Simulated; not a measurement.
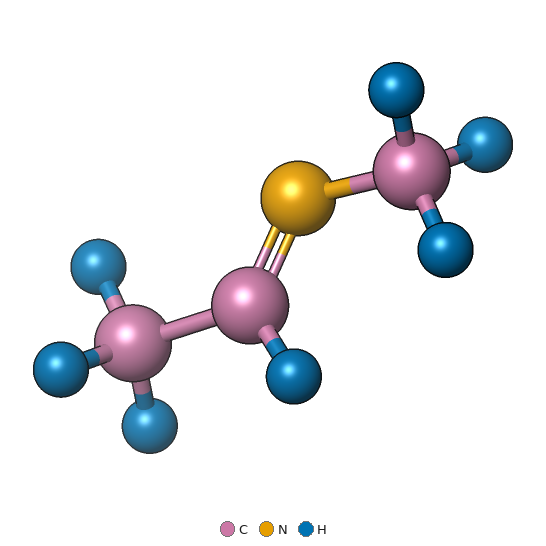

The picture shows the input geometry.

The calculation was set up as follows.

```yaml
crystal:
  periodic: [false, false, false]
  atoms:
    - {symbol: C, position_ang: [-1.291392, 1.149853, -0.650919]}
    - {symbol: C, position_ang: [-0.451402, 0.028502, -0.151009]}
    - {symbol: N, position_ang: [0.748343, 0.185319, 0.198657]}
    - {symbol: C, position_ang: [1.472961, -0.965075, 0.668325]}
    - {symbol: H, position_ang: [-1.659957, 0.931832, -1.658150]}
    - {symbol: H, position_ang: [-2.172555, 1.280284, -0.014866]}
    - {symbol: H, position_ang: [-0.717413, 2.075626, -0.667836]}
    - {symbol: H, position_ang: [-0.933579, -0.962603, -0.099768]}
    - {symbol: H, position_ang: [1.832261, -0.776109, 1.683747]}
    - {symbol: H, position_ang: [0.879308, -1.891509, 0.668238]}
    - {symbol: H, position_ang: [2.358625, -1.113018, 0.044181]}
basis:
  gaussian: {orbitals: "6-31G*"}
hamiltonian: {xc: {name: PBE}}
md: {timestep: 1 fs, n_steps: 50, ensemble: nvt_langevin, temperature: 1500, initial_velocities: maxwell_boltzmann, friction: 0.01, seed: 476}
```

Command:

```sh
dft run in.yaml --threads 2 --pin off --events-out ev --progress --plain --max-ram 4352MiB
```

Result (its end):

```
mean field -4707.39763143 eV, -172.9936721664 hartree, gradient 1.4e-5 eV, S^2 0.000000; 1 other end points of the search recorded, 0 dependent functions left out
the calculation of the forces begins
reference -4707.39765313 eV, -172.9936729640 hartree; 16, 16 occupied and 58, 58 virtual orbitals, 989 factors
md step    50: t =    50.00 fs  T =   354.9 K  F+E_penalty+E_count = -4707.39763143 eV  E_kin = 0.504642 eV  (46 SCF iters)
Total energy: -4707.39765313 eV, -172.9936729640 hartree
Atom 0 at    -1.138106     1.272114    -0.840254 Å, force     0.145026     0.747865    -0.085678 eV/Å
Atom 1 at    -0.403462     0.087621    -0.261894 Å, force     2.046440     0.599925     1.511706 eV/Å
Atom 2 at     0.823575     0.084258     0.155998 Å, force     0.399248     0.978946    -0.650364 eV/Å
Atom 3 at     1.421180    -1.087617     0.889598 Å, force    -1.594457     1.918275     0.428442 eV/Å
Atom 4 at    -1.434643     1.141650    -1.911306 Å, force    -0.742825    -0.359494     0.761587 eV/Å
Atom 5 at    -1.900463     1.503008    -0.069726 Å, force    -0.951997    -0.543838    -0.777204 eV/Å
Atom 6 at    -0.701984     2.281045    -0.868422 Å, force     1.391934    -0.265469     0.098488 eV/Å
Atom 7 at    -1.068770    -0.689175     0.092087 Å, force    -0.810860    -1.044576    -0.235075 eV/Å
Atom 8 at     2.512364    -0.953188     1.123943 Å, force    -0.710303    -0.049890    -0.615489 eV/Å
Atom 9 at     0.875716    -1.112450     1.884520 Å, force     0.427920    -0.607755    -0.717334 eV/Å
Atom 10 at     1.164289    -1.884528     0.207952 Å, force     0.399874    -1.373990     0.280922 eV/Å
Dipole moment:    -0.228259    -0.155331     0.060706 e Å
```

The calculation finished and met its thresholds.

Time and hardware: the run behind this (11 atoms in its input) took 57 s on 2 threads of Arm Neoverse V1. The host was shared with other jobs. The program was a development build.
